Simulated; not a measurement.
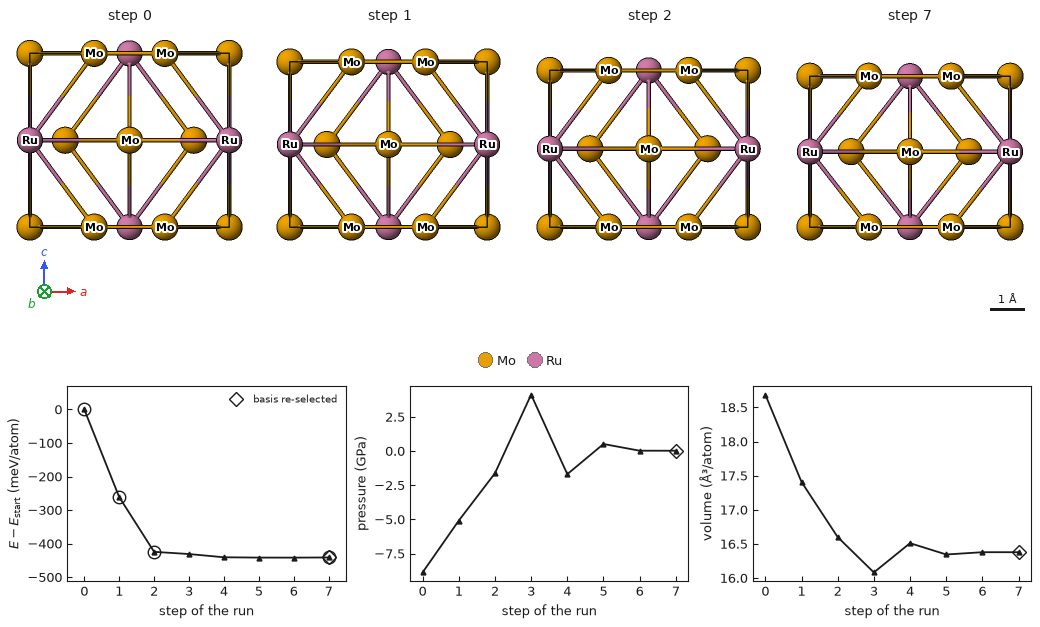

Frames of a relaxation of a crystal of Mo$_{4}$Ru (a generated structure, set up in I4/mmm) (coarse preliminary run), marked on the history of the run. The picture is a ball-and-stick view of the conventional cell (2 times the calculation's cell), seen along the b axis. Lengths and directions refer to the drawn axes.

The calculation used DFT PBE, scalar-relativistic, plane waves, PAW. Set-up: plane-wave cutoff 420 eV; k-point mesh 4 × 4 × 4; occupations gaussian; smearing width 0.1 eV; no spin polarisation; cell and atoms relaxed; force threshold 0.04 eV/Å; at most 70 steps.

**Describe the path.**

Over 6 accepted moves (7 points after the start) the energy falls by 441 meV per atom. Largest force component: 3.1 eV/Å at the start, 0.0033 eV/Å at the end. The pressure goes from −8.88 to 0.03 GPa. The SCF was repeated once at an unchanged geometry on a basis and grid sized afresh for the cell, which shifted the energy by 0.5 meV per atom at most. The largest moves relative to the cell, 0.17 Å, are those of Mo atoms. Ru stays in place. The drawn cell changes as follows: a = b 5.985 → 6.012 Å (+0.5 %), c 5.216 → 4.531 Å (−13.1 %); the volume changes by −12.4 %. Near-neighbour distances that change, for instance: Mo–Ru 3.245 → 2.874 Å, Mo–Mo 2.124 → 2.474 Å, Mo–Mo 2.730 → 2.502 Å, Mo–Mo 3.010 → 2.863 Å. The space group stays I4/mmm (No. 139). From step 0 to 1: Mo atoms move most (0.06 Å), volume −6.8 %, energy −261 meV per atom. From step 1 to 2: Mo atoms move most (0.09 Å), volume −4.6 %, energy −163 meV per atom. From step 2 to 7: Mo atoms move most (0.02 Å), volume −1.3 %, energy −16.8 meV per atom.

```json
{"step": "0", "E − E(0), meV/atom": "0.00", "largest force component, eV/Å": "3.0607", "pressure, GPa": "-8.88", "volume, Å³/atom": "18.687", "note": ""}
{"step": "1", "E − E(0), meV/atom": "-261.08", "largest force component, eV/Å": "2.2288", "pressure, GPa": "-5.09", "volume, Å³/atom": "17.408", "note": ""}
{"step": "2", "E − E(0), meV/atom": "-424.32", "largest force component, eV/Å": "0.1670", "pressure, GPa": "-1.62", "volume, Å³/atom": "16.600", "note": ""}
{"step": "3", "E − E(0), meV/atom": "-430.89", "largest force component, eV/Å": "0.5578", "pressure, GPa": "4.13", "volume, Å³/atom": "16.083", "note": ""}
{"step": "4", "E − E(0), meV/atom": "-440.56", "largest force component, eV/Å": "0.1010", "pressure, GPa": "-1.69", "volume, Å³/atom": "16.511", "note": ""}
{"step": "5", "E − E(0), meV/atom": "-441.49", "largest force component, eV/Å": "0.0229", "pressure, GPa": "0.52", "volume, Å³/atom": "16.346", "note": ""}
{"step": "6", "E − E(0), meV/atom": "-441.59", "largest force component, eV/Å": "0.0037", "pressure, GPa": "0.03", "volume, Å³/atom": "16.379", "note": ""}
{"step": "7", "E − E(0), meV/atom": "-441.10", "largest force component, eV/Å": "0.0033", "pressure, GPa": "0.03", "volume, Å³/atom": "16.379", "note": "same geometry, new basis"}
```

The PBE cell relaxation behind this (5 atoms in its input) took 12 s on one thread of Intel Xeon 6975P-C (Granite Rapids), with a peak memory of 0.41 GiB. The command was `dft run input.yaml --threads 1 --pin off --max-ram 2560MiB --backend cpu --events-out ev --progress --plain --runs-dir out`. The host was shared, so the time is rough. The program was a development build.
